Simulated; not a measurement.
**Gap series from Pd(111) / 4.75 Å vacuum / Pd(111)**

Aim: how fast does the conductance fall with the vacuum gap, starting from Pd(111) / 4.75 Å vacuum / Pd(111)?

Calculated with an electronic-structure code; plane-wave DFT, LDA, PAW files; density and current solved under bias between two reservoirs (Landauer), atoms on ideal sites; PAW set soft_1.

### Step 1. The structure

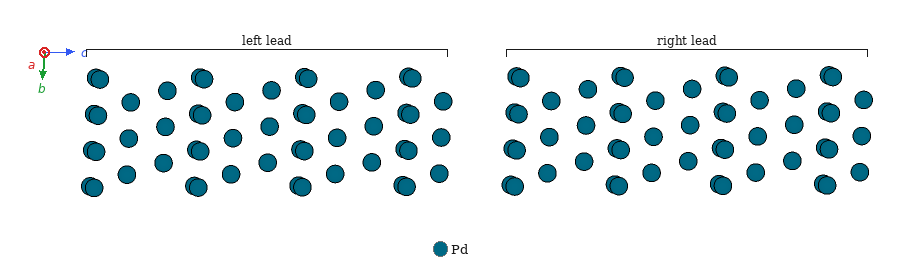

The cell as given, from the side, with the c axis across the page (palladium blue). 1×3×1 cells are drawn. Some periodic images of atoms are drawn too.

The cell holds 22 atoms: 22 Pd. Its edges and angles: a = 2.751 Å, b = 2.751 Å, c = 63.666 Å, α = 90.0°, β = 90.0°, γ = 120.0°. It derives from Pd. Regions: left lead, 11 atoms (11 Pd); right lead, 11 atoms (11 Pd). Vacuum lies along c.

### Step 2. The sweep at 4.75 Å

The density is solved on a 8×8 mesh with one point along the slab's normal, since vacuum closes the cell; the transmission takes a finer 18×18 mesh, because tunnelling weighs small parts of the zone. The current is taken at 300 K, and the energy step of 0.036 eV resolves that Fermi function; the density is filled with the wider smearing of 0.1 eV, which the coarser mesh needs. The outer part of each lead acts as a reservoir.

Input file input.yaml:

```yaml
crystal:
  lattice:
    - [2.7505039575, 0.0, 0.0]
    - [-1.3752519787, 2.3820063004, 0.0]
    - [0.0, 0.0, 63.6655415419]
  atoms:
    - { symbol: Pd, position: [0.0, 0.0, 0.109949587] }
    - { symbol: Pd, position: [0.3333333333, 0.6666666667, 0.1452241959] }
    - { symbol: Pd, position: [0.6666666667, 0.3333333333, 0.1804988048] }
    - { symbol: Pd, position: [0.0, 0.0, 0.2157734137] }
    - { symbol: Pd, position: [0.3333333333, 0.6666666667, 0.2510480225] }
    - { symbol: Pd, position: [0.6666666667, 0.3333333333, 0.2863226314] }
    - { symbol: Pd, position: [0.0, 0.0, 0.3215972403] }
    - { symbol: Pd, position: [0.3333333333, 0.6666666667, 0.3568718492] }
    - { symbol: Pd, position: [0.6666666667, 0.3333333333, 0.3921464581] }
    - { symbol: Pd, position: [0.0, 0.0, 0.427421067] }
    - { symbol: Pd, position: [0.3333333333, 0.6666666667, 0.4626956758] }
    - { symbol: Pd, position: [0.0, 0.0, 0.5373043242] }
    - { symbol: Pd, position: [0.3333333333, 0.6666666667, 0.572578933] }
    - { symbol: Pd, position: [0.6666666667, 0.3333333333, 0.6078535419] }
    - { symbol: Pd, position: [0.0, 0.0, 0.6431281508] }
    - { symbol: Pd, position: [0.3333333333, 0.6666666667, 0.6784027597] }
    - { symbol: Pd, position: [0.6666666667, 0.3333333333, 0.7136773686] }
    - { symbol: Pd, position: [0.0, 0.0, 0.7489519775] }
    - { symbol: Pd, position: [0.3333333333, 0.6666666667, 0.7842265863] }
    - { symbol: Pd, position: [0.6666666667, 0.3333333333, 0.8195011952] }
    - { symbol: Pd, position: [0.0, 0.0, 0.8547758041] }
    - { symbol: Pd, position: [0.3333333333, 0.6666666667, 0.890050413] }
kpoints:
  mp_grid: { grid: [8, 8, 1] }
hamiltonian:
  xc: lda
  pseudopotentials: { kind: paw, paw: { folder: soft_1 }, xc_functional: pbe }
scf:
  occupations: { method: fermi_dirac, width: 0.1 }
  max_iter: 80
output:
  current_voltage:
    leads: [[4, 5], [15, 16]]
    bias: [0.6]
    kmesh: [18, 18]
    de: 0.036
    electrode_ends: [10, 11]
  write_potential: true
  write_density: true
  volumetric_format: npy
  elf: true
```

Launch:

```bash
> dft run input.yaml --threads 4 --pin off --max-ram 15360MiB --backend cpu --events-out ev --progress --plain --runs-dir out
```

Numbers of over 12 decimals in the logs are rounded to 6 here.

Output:

```text
Engine: dft, x86_64-unknown-linux-gnu
Pseudopotentials: kind: paw
Pseudopotential: Pd, paw, valence charge 18, recommended cutoff 420 eV (normal), soft_1/Pd.paw
Functional definition: SPW92
  exchange = slater_x
  correlation = pw_c
Crystal: 22 atoms, lattice volume = 417.119 Å³
Basis set: ecut = 420 eV, 8151 PW (Γ)
Bands: 238, of which v1, the nominal top of the filled ones, is band 198 counted from 1 (197 counted from 0)
Symmetry: 12 space group operations
Space group: P-3m1 (ITA 164), of the structure as read, at distance tolerance 7.5e-5 Å
k-points: 10 of 64
Non-local potential: Pd, projectors of the file, l = 0: 2, l = 1: 2, l = 2: 2, l = 3: 1
PAW form: soft (Blöchl's): semilocal exchange-correlation on the pseudo side does not see the compensation charge
PAW frozen core: Pd, regenerated for the run's functional, and the local potential with it (the file was generated under x = pbe(κ = 0.804, μ = 0.219515), c = pbe(β = 0.066725))
PAW one-centre angular grid: Pd, 590 points (default); XC on 64 Gauss nodes
Initial density: superposition of atomic densities (neutral atoms: chi_scale 0, normalization atom)
Initial wavefunctions: pseudopotential atomic-orbital guess
Functional: x = slater, c = lda
SCF iter   1: F=—  HF=-150607.447090 eV  |F-HF|=—  |Δ(HF+E_count)|=         —  Δρ=1.58e-1  dr2=1.51e2  ethr=3.10e-3  ⟨swp⟩=5.9  Hψ=9578  notcnv=0  defer=43
preconditioner: auto → LDOS  [metal: Δε(μ)=0.013 eV  Ē_g=7.608 eV  σ=0.100 eV  W_gap=0.03  n_scr=132 (ndim 8)  ℏωp=27.0 eV  f_vac=0.211  D(μ)=45.29/eV (n_scr^D=526)  β→1.0]
SCF iter   2: F=—  HF=-150622.796608 eV  |F-HF|=—  |Δ(HF+E_count)|=    1.53e1  Δρ=2.06e-1  dr2=1.57e2  ethr=3.10e-3  ⟨swp⟩=3.9  Hψ=6347  notcnv=0  defer=157
SCF iter   3: F=—  HF=-150579.902096 eV  |F-HF|=—  |Δ(HF+E_count)|=    4.29e1  Δρ=3.26e-2  dr2=4.11e0  ethr=3.10e-3  ⟨swp⟩=2.5  Hψ=4972  notcnv=0  defer=234
SCF iter   4: F=—  HF=-150579.040872 eV  |F-HF|=—  |Δ(HF+E_count)|=   8.61e-1  Δρ=6.81e-3  dr2=6.32e-1  ethr=1.04e-3  ⟨swp⟩=2.9  Hψ=4012  notcnv=0  defer=215
SCF iter   5: F=—  HF=-150578.953034 eV  |F-HF|=—  |Δ(HF+E_count)|=   8.78e-2  Δρ=1.66e-3  dr2=4.69e-2  ethr=1.60e-4  ⟨swp⟩=2.3  Hψ=3535  notcnv=0  defer=215
SCF iter   6: F=—  HF=-150578.954773 eV  |F-HF|=—  |Δ(HF+E_count)|=   1.74e-3  Δρ=9.13e-4  dr2=1.30e-2  ethr=1.18e-5  ⟨swp⟩=2.2  Hψ=3565  notcnv=0  defer=215
SCF iter   7: F=—  HF=-150578.953899 eV  |F-HF|=—  |Δ(HF+E_count)|=   8.74e-4  Δρ=3.36e-4  dr2=3.36e-3  ethr=3.29e-6  ⟨swp⟩=2.1  Hψ=2999  notcnv=0  defer=215
SCF iter   8: F=—  HF=-150578.953838 eV  |F-HF|=—  |Δ(HF+E_count)|=   6.13e-5  Δρ=1.95e-4  dr2=3.84e-4  ethr=8.49e-7  ⟨swp⟩=1.7  Hψ=2494  notcnv=0  defer=215
SCF iter   9: F=—  HF=-150578.953818 eV  |F-HF|=—  |Δ(HF+E_count)|=   2.00e-5  Δρ=5.38e-5  dr2=1.27e-4  ethr=9.70e-8  ⟨swp⟩=2.0  Hψ=3219  notcnv=0  defer=215
SCF iter  10: F=—  HF=-150578.953816 eV  |F-HF|=—  |Δ(HF+E_count)|=   2.21e-6  Δρ=3.16e-5  dr2=2.04e-5  ethr=3.21e-8  ⟨swp⟩=1.2  Hψ=2167  notcnv=0  defer=215
SCF iter  11: F=—  HF=-150578.954482 eV  |F-HF|=—  |Δ(HF+E_count)|=   6.67e-4  Δρ=1.27e-5  dr2=3.38e-6  ethr=5.15e-9  ⟨swp⟩=1.5  Hψ=2552  notcnv=0  defer=215
SCF iter  12: F=—  HF=-150578.954482 eV  |F-HF|=—  |Δ(HF+E_count)|=   1.18e-7  Δρ=5.21e-6  dr2=6.18e-7  ethr=8.53e-10  ⟨swp⟩=1.6  Hψ=2421  notcnv=0  defer=215
SCF iter  13: F=-150578.954482 eV  HF=-150578.954482 eV  |F-HF|=4.48e-8  |Δ(HF+E_count)|=   1.86e-9  Δρ=2.05e-6  dr2=4.69e-8  ethr=2.53e-11  ⟨swp⟩=11.9  Hψ=10979  notcnv=0
SCF 1 converged in 13 iterations: F = -150578.954482 eV  dr2 = 4.69e-8
  greatest PAW one-centre occupation: 0.999 electrons in one spin orbital (limit 2), on the Pd atom at site 16 (counted from 0), in its partial waves of l = 0
bias +0 V, iteration  1: dr2 1.74e-1 eV, mean Fermi level 13.7932 eV
bias +0 V, iteration  2: dr2 4.52e-3 eV, mean Fermi level 13.7908 eV
bias +0 V, iteration  3: dr2 2.89e-3 eV, mean Fermi level 13.7941 eV
bias +0 V, iteration  4: dr2 2.63e-4 eV, mean Fermi level 13.7932 eV
bias +0 V, iteration  5: dr2 6.43e-5 eV, mean Fermi level 13.7936 eV
bias +0 V, iteration  6: dr2 7.21e-6 eV, mean Fermi level 13.7936 eV
bias +0 V, iteration  7: dr2 1.27e-6 eV, mean Fermi level 13.7936 eV
bias +0 V, iteration  8: dr2 2.62e-7 eV, mean Fermi level 13.7935 eV
bias +0 V, iteration  9: dr2 4.92e-8 eV, mean Fermi level 13.7935 eV
bias +0.6 V, iteration  1: dr2 2.99e3 eV, mean Fermi level 13.8628 eV
bias +0.6 V, iteration  2: dr2 7.82e2 eV, mean Fermi level 13.7869 eV
bias +0.6 V, iteration  3: dr2 2.64e1 eV, mean Fermi level 13.8056 eV
bias +0.6 V, iteration  4: dr2 6.71e0 eV, mean Fermi level 13.7967 eV
bias +0.6 V, iteration  5: dr2 3.41e-1 eV, mean Fermi level 13.7933 eV
bias +0.6 V, iteration  6: dr2 5.24e-2 eV, mean Fermi level 13.7926 eV
bias +0.6 V, iteration  7: dr2 1.36e-2 eV, mean Fermi level 13.7929 eV
bias +0.6 V, iteration  8: dr2 1.55e-3 eV, mean Fermi level 13.7930 eV
bias +0.6 V, iteration  9: dr2 2.78e-4 eV, mean Fermi level 13.7931 eV
bias +0.6 V, iteration 10: dr2 9.30e-4 eV, mean Fermi level 13.7933 eV
bias +0.6 V, iteration 11: dr2 3.03e-5 eV, mean Fermi level 13.7931 eV
bias +0.6 V, iteration 12: dr2 5.26e-6 eV, mean Fermi level 13.7931 eV
bias +0.6 V, iteration 13: dr2 5.91e-7 eV, mean Fermi level 13.7931 eV
bias +0.6 V, iteration 14: dr2 7.79e-8 eV, mean Fermi level 13.7931 eV
transmission: 119 of 1184 steps passed
transmission: 237 of 1184 steps passed
[...]
transmission: 1258 of 1258 steps passed
WARN: The output density's exchange-correlation potential varies sharply where the density is thin. Do not read a vacuum level from v_tot or v_xc, or from such a field of the output density. On a cell that repeats whose density bears no net charge and no dipole along the vacuum's axis use v_es (v_loc + v_h of the components); under efield.dipole_correction with no amplitude use v_es + v_field, which holds any externa [...]
SCF converged after 13 iterations
Free energy (F): -150578.954482 eV
Harris-Foulkes:  -150578.954482 eV  (|F-HF|=4.48e-8)
Internal energy: -150577.548340 eV  (E = F + TS)
E sigma→0 (E₀):  -150578.251411 eV
Entropy (-TS):   -1.406143 eV (-63.916 meV/atom)
Fermi energy:    13.789976 eV
--- Per-component energies (eV) ---
  E_band       = -5365.403181
  E_kinetic    = 9856.806973
  E_local      = -698380.012893  (includes V_loc(G=0)·N_el)
  E_nonlocal   = 8278.663802
  E_hartree    = 344074.684014
  E_xc         = -3026.282789
  E_vxc        = -3843.132709  (∫ρ·V_xc dr)
  E_paw        = -81022.880508  (= ΣΔE_a)
  E_vpaw       = -9427.110838  (= ΣTr[D̂ρ^β])
  E_aug_tail   = 0.004494  (compensation charges beyond the density's cutoff)
  E_ewald      = 269626.492416
  E_core_change = 14.976152  (= ΣΔE_core)
  E_smearing   = -1.406143  (= −TS)
  E_closure    = -0.000000  (closes the sum)
  Σ components = -150578.954482   (vs F -150578.954482, Δ=0.00e0)
--- Band table (eV; the first three rows and the last of 10) ---
  k-point 0: bands = [... 194 lower, 12.9844, 13.0496, 13.0496, 13.0498, 13.0498, 13.1342, 13.2936, 13.2936, ... 36 higher]
  k-point 1: bands = [... 194 lower, 12.8029, 12.8643, 12.8645, 12.8901, 13.0724, 13.0727, 13.1047, 13.1910, ... 36 higher]
  k-point 2: bands = [... 194 lower, 13.0023, 13.0025, 13.1269, 13.1272, 13.2044, 13.2674, 13.3361, 13.3365, ... 36 higher]
  k-point 9: bands = [... 194 lower, 13.7294, 13.7294, 13.7430, 13.7437, 18.5542, 18.5543, 18.6043, 18.6048, ... 36 higher]
--- Current–voltage curve ---
  leads      : [4, 5] from 7.00 to 29.46 and [15, 16] from 34.21 to 56.67 Å, reservoirs outside 21.29 and 42.37
  electrodes : end at 29.46 and 34.21 Å
  density    : 276 bands, filled at a thermal energy of 1.000e-1 eV; current at 300 K
  bias (V)   current (A)   every other point   every other energy   edges, levels   drop (V)   electrons moved   misfit (meV)   iterations
        +0      0.0000e0            0.0000e0             0.0000e0        0.0000e0     +0.000            0.00e0           24.9   9
      +0.6     3.4628e-6           3.3543e-6            3.4641e-6       3.9552e-9     +0.587           9.24e-3           25.9   14
  At 0 V the conductance is 5.2539e-6 S, 8.0192e13 S/m².
```

Wall time 3.8 min (4 threads of AMD EPYC 7R13 (Zen 3), shared host); peak memory 3.7 GiB; 13 min of CPU time.

The column dr2 measures how far the density is from self-consistency, as an energy; F and HF (Harris–Foulkes) agree once it is small.

Numbers from this step:

| Property | Result |
| --- | --- |
| free energy | -150578.9545 eV |
| energy at zero smearing | -150578.2514 eV |
| Fermi energy | 13.79 eV |
| conductance at 0 V | 8.02e13 S/m² |
| conductance at 0 V per cell | 0.06781 G₀ |
| current at 0.6 V | 3.46e-6 A |
| voltage drop at 0.6 V | 0.5869 V |
| cell area | 6.552 Å² |
| I/V at the lowest positive bias, per cell | 0.07449 G₀ |

Cell area 6.552 Å². Current through one cell, I against bias:

| bias (V) | current through one cell, I (μA) |
| --- | --- |
| 0.000 | 0 |
| 0.600 | 3.46 |

Curves for up to five of the biases; the window between the two Fermi levels is ±V/2. Transmission per spin, zone mean against energy, zero at the mean Fermi level; read off at these points:

```
energy (eV)     0 V   0.6 V
     -0.576       -   0.105
     -0.504       -   0.109
     -0.432       -  0.0974
     -0.360       -  0.0786
     -0.288   0.104  0.0712
     -0.252   0.100  0.0745
     -0.180  0.0940  0.0793
     -0.108  0.0874  0.0783
     -0.036  0.0698  0.0729
      0.000  0.0666  0.0739
      0.036  0.0658  0.0724
      0.108  0.0642  0.0762
      0.180  0.0651  0.0731
      0.252  0.0664  0.0694
      0.288  0.0672  0.0698
      0.360       -  0.0699
      0.432       -  0.0718
      0.504       -  0.0739
      0.576       -  0.0744
```

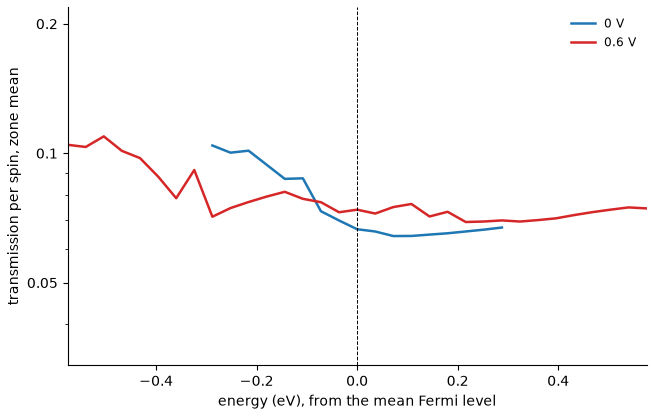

Transmission per spin, zone mean, plotted against energy.

The open channels of the leads at 0 V, zone mean by energy, zero at the Fermi level:

```
energy (eV)  channels left  channels right
     -0.288           1.98            1.98
     -0.252           2.11            2.11
     -0.216           2.02            2.02
     -0.180           1.98            1.98
     -0.144           1.87            1.87
     -0.108           1.89            1.93
     -0.072           1.62            1.62
     -0.036           1.48            1.48
      0.000           1.37            1.37
      0.036           1.06            1.06
      0.072           1.00            1.00
      0.108          0.910           0.910
      0.144          0.910           0.910
      0.180          0.929           0.929
      0.216          0.651           0.651
      0.252          0.651           0.651
      0.288          0.522           0.522
```

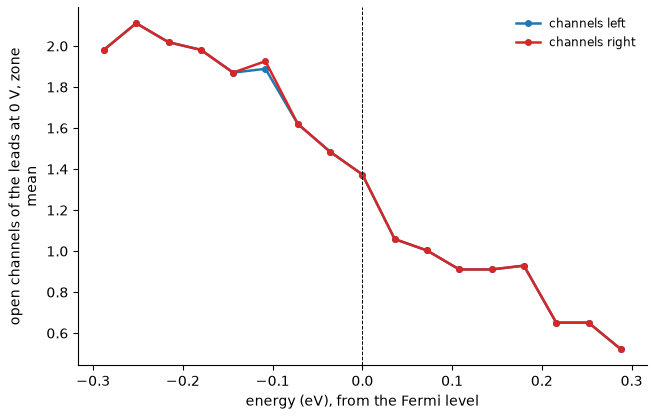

Open channels of the leads at 0 V, zone mean, plotted against energy.

The Hartree potential energy less that at 0 V, planar mean, 0.6 V by z:

```csv
z (Å),"Hartree potential energy less that at 0 V, planar mean, 0.6 V (eV)"
0,1.0e-5
5,0.269
10,0.299
15,0.295
20,0.294
25,0.297
30,0.290
35,-0.286
40,-0.290
45,-0.296
50,-0.300
55,-0.301
60,-0.201
```

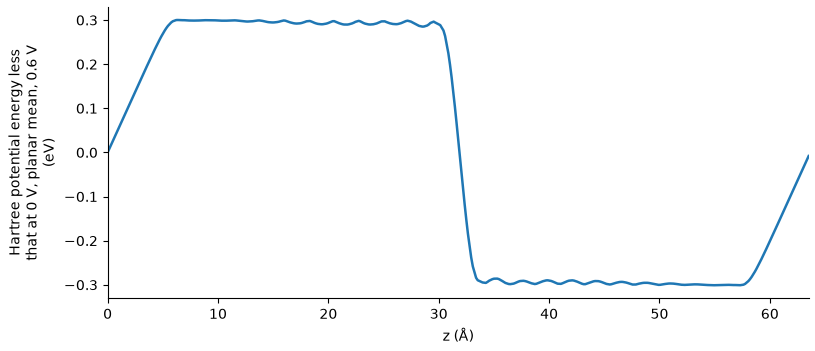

Hartree potential energy less that at 0 V, planar mean, 0.6 V against z.

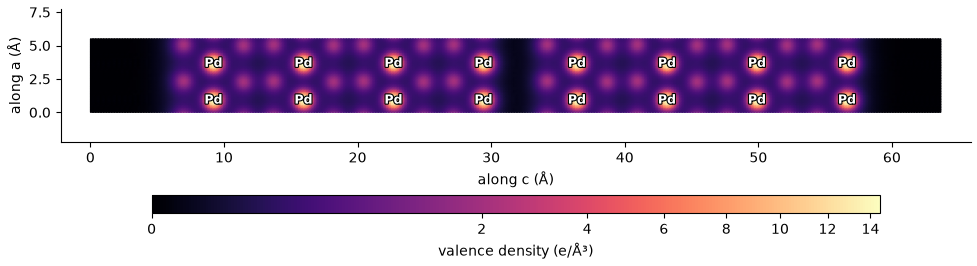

Valence density in the ca plane at fractional y = 0.667, with atoms of Pd within 0.2 Å of it. It is the smooth field of the valence electrons, not physical close to the nuclei. The colour scale is stretched toward low values.

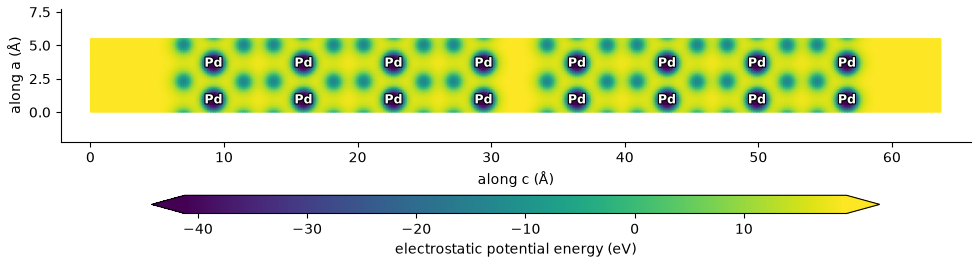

Electrostatic potential energy in the ca plane at fractional y = 0.667, with atoms of Pd within 0.2 Å of it. With pseudopotentials it is smooth inside the atoms' cores, unlike the true potential.

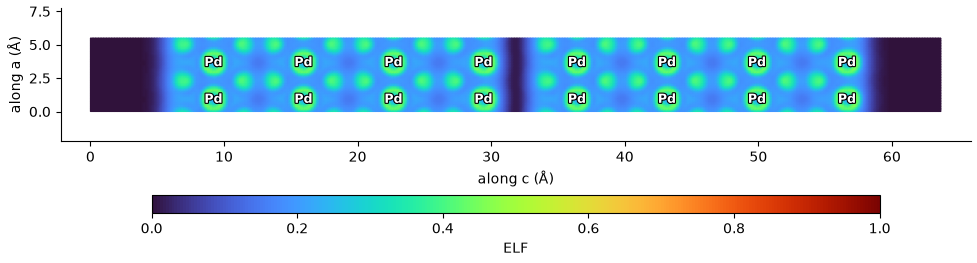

ELF in the ca plane at fractional y = 0.667, with atoms of Pd within 0.2 Å of it. It is the smooth field of the valence electrons, not physical close to the nuclei.

I/V at 0.6 V is 0.07449 G0 per cell.

By hand: at 0.6 V the transmission averages 0.0742 per spin between −V/2 and V/2, so I ≈ G0 T V = 7.748×10⁻⁵ S × 0.0742 × 0.6 V = 3.5e-6 A, against 3.5e-6 A from the program's sum.

### Step 3. Gap of 6.5 Å, plane to plane

The electrodes are moved to 6.5 Å; the physical settings stay.

The cell differs from the one that the last finished run ended in (c 63.666 → 65.416 Å).

Input file input.yaml:

```yaml
crystal:
  lattice:
    - [2.7505039575, 0.0, 0.0]
    - [-1.3752519787, 2.3820063004, 0.0]
    - [0.0, 0.0, 65.4155415419]
  atoms:
    - { symbol: Pd, position: [0.0, 0.0, 0.1070082099] }
    - { symbol: Pd, position: [0.3333333333, 0.6666666667, 0.1413391506] }
    - { symbol: Pd, position: [0.6666666667, 0.3333333333, 0.1756700913] }
    - { symbol: Pd, position: [0.0, 0.0, 0.210001032] }
    - { symbol: Pd, position: [0.3333333333, 0.6666666667, 0.2443319727] }
    - { symbol: Pd, position: [0.6666666667, 0.3333333333, 0.2786629134] }
    - { symbol: Pd, position: [0.0, 0.0, 0.3129938541] }
    - { symbol: Pd, position: [0.3333333333, 0.6666666667, 0.3473247948] }
    - { symbol: Pd, position: [0.6666666667, 0.3333333333, 0.3816557354] }
    - { symbol: Pd, position: [0.0, 0.0, 0.4159866761] }
    - { symbol: Pd, position: [0.3333333333, 0.6666666667, 0.4503176168] }
    - { symbol: Pd, position: [0.0, 0.0, 0.5496823832] }
    - { symbol: Pd, position: [0.3333333333, 0.6666666667, 0.5840133239] }
    - { symbol: Pd, position: [0.6666666667, 0.3333333333, 0.6183442646] }
    - { symbol: Pd, position: [0.0, 0.0, 0.6526752052] }
    - { symbol: Pd, position: [0.3333333333, 0.6666666667, 0.6870061459] }
    - { symbol: Pd, position: [0.6666666667, 0.3333333333, 0.7213370866] }
    - { symbol: Pd, position: [0.0, 0.0, 0.7556680273] }
    - { symbol: Pd, position: [0.3333333333, 0.6666666667, 0.789998968] }
    - { symbol: Pd, position: [0.6666666667, 0.3333333333, 0.8243299087] }
    - { symbol: Pd, position: [0.0, 0.0, 0.8586608494] }
    - { symbol: Pd, position: [0.3333333333, 0.6666666667, 0.8929917901] }
kpoints:
  mp_grid: { grid: [8, 8, 1] }
hamiltonian:
  xc: lda
  pseudopotentials: { kind: paw, paw: { folder: soft_1 }, xc_functional: pbe }
scf:
  occupations: { method: fermi_dirac, width: 0.1 }
  max_iter: 80
output:
  current_voltage:
    leads: [[4, 5], [15, 16]]
    bias: [0.6]
    kmesh: [18, 18]
    de: 0.036
    electrode_ends: [10, 11]
  write_potential: true
  write_density: true
  volumetric_format: npy
```

Output:

```text
[...]
Crystal: 22 atoms, lattice volume = 428.584 Å³
Basis set: ecut = 420 eV, 8373 PW (Γ)
Bands: 238, of which v1, the nominal top of the filled ones, is band 198 counted from 1 (197 counted from 0)
Symmetry: 12 space group operations
[...]
k-points: 10 of 64
[...]
k-point 9: bands = [... 194 lower, 13.2163, 13.2163, 13.2302, 13.2302, 18.0409, 18.0410, 18.0914, 18.0915, ... 36 higher]
--- Current–voltage curve ---
[...]
electrodes : end at 29.46 and 35.96 Å
  density    : 274 bands, filled at a thermal energy of 1.000e-1 eV; current at 300 K
[...]
+0.6     1.0077e-7           8.6705e-8            1.0068e-7      1.2324e-10     +0.599           6.08e-3           25.8   13
  At 0 V the conductance is 1.3488e-7 S, 2.0587e12 S/m².
[key lines of the parts left out:]
SCF converged after 14 iterations
Free energy (F): -150578.906337 eV
Fermi energy:    13.276926 eV
```

It took 3.9 min on 4 threads; peak memory 3.4 GiB; 13 min of CPU time.

This step gave:

```
free energy                               : -150578.9063 eV
energy at zero smearing                   : -150578.2037 eV
Fermi energy                              : 13.28 eV
conductance at 0 V                        : 2.06e12 S/m²
conductance at 0 V per cell               : 0.001741 G₀
current at 0.6 V                          : 1.01e-7 A
voltage drop at 0.6 V                     : 0.5992 V
I/V at the lowest positive bias, per cell : 0.002168 G₀
```

Cell area 6.552 Å². Table of current through one cell, I by bias:

```
bias (V)  current through one cell, I (nA)
   0.000                                 0
   0.600                               101
```

I/V at 0.6 V is 0.002168 G0 per cell, against 0.07449 at 4.75 Å.

(Part 1 of 2 ends here.)

[Logs are printed without paths, hosts, clocks, repeated set-up lines and the standing remarks that a program may print on its own settings, such as how far it seeks lower states.]

[Hosts, paths, dates, database ids (printed as entryN), source tags and the programs' standing remarks are cut or masked in the printed files.]
